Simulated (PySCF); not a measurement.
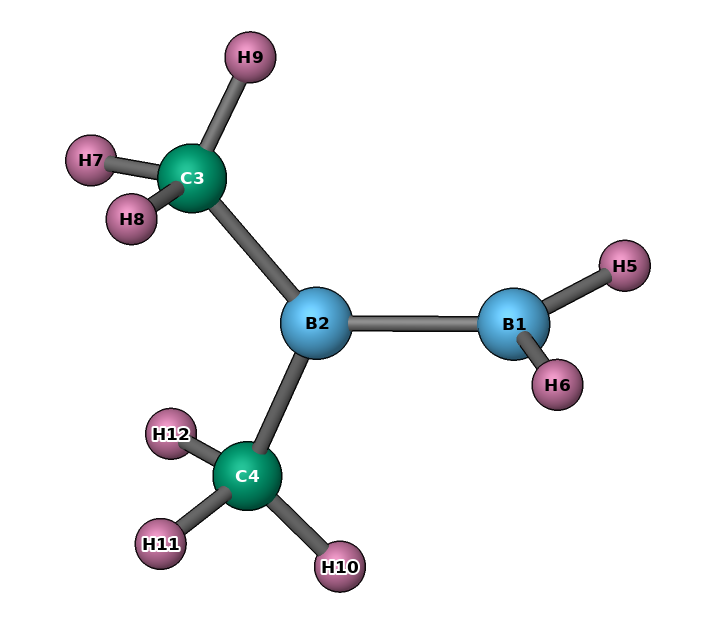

The questions are on isotropic NMR shieldings of the B atoms. The computed structure is the end point of a PBE0-D3(BJ)/def2-SVP optimisation. No frequency run is at hand to confirm it as a minimum. Method: GIAO PBE0/cc-pVTZ NMR shielding, non-relativistic, gas phase (PySCF 2.14.0).

Give the isotropic NMR shieldings of the B atoms atom by atom.

```
atom  σ (ppm)
  B1     −2.0
  B2      1.5
```

Cost: the PBE0/cc-pVTZ NMR shielding run behind this (12 atoms in its input) took 19 s of wall time on one thread of Arm Neoverse V2, with a peak memory of 0.94 GiB. The host was shared with other jobs.
